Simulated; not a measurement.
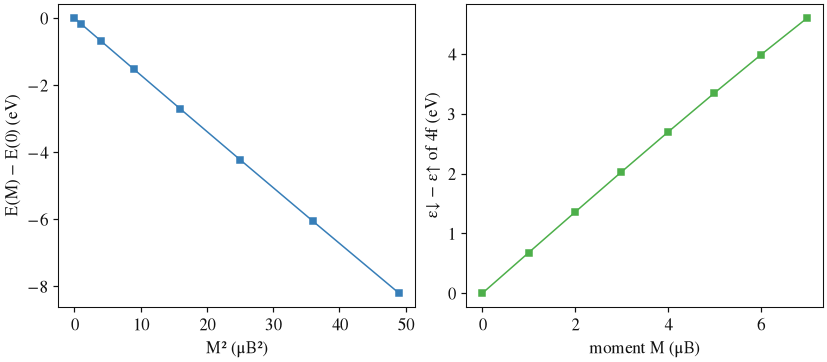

For Eu⁺ in [Xe] 4f7 6s1, the spin moment of the 4f shell is fixed at a series of values. All numbers are computed, not measured: scalar-relativistic Kohn-Sham, BLYP, spin-polarised, spherical densities, finite nucleus (the in-house radial solver). The plot shows the energy and the exchange splitting.

> Describe both curves.

The energy falls with the moment, to −8.20 eV at M = 7 μB, the largest moment run, in line with Hund's first rule (at fractional spins the functional's fractional-spin error adds to the fall). A fit E = −I M²/4 gives an exchange integral I of about 0.67 eV, and the exchange splitting grows nearly in proportion to M, to 4.60 eV (0.66 eV per μB).

Cost: 8 timed runs behind this took 0.21 to 0.23 s of wall time each (median 0.22 s), on one thread (processor not recorded).
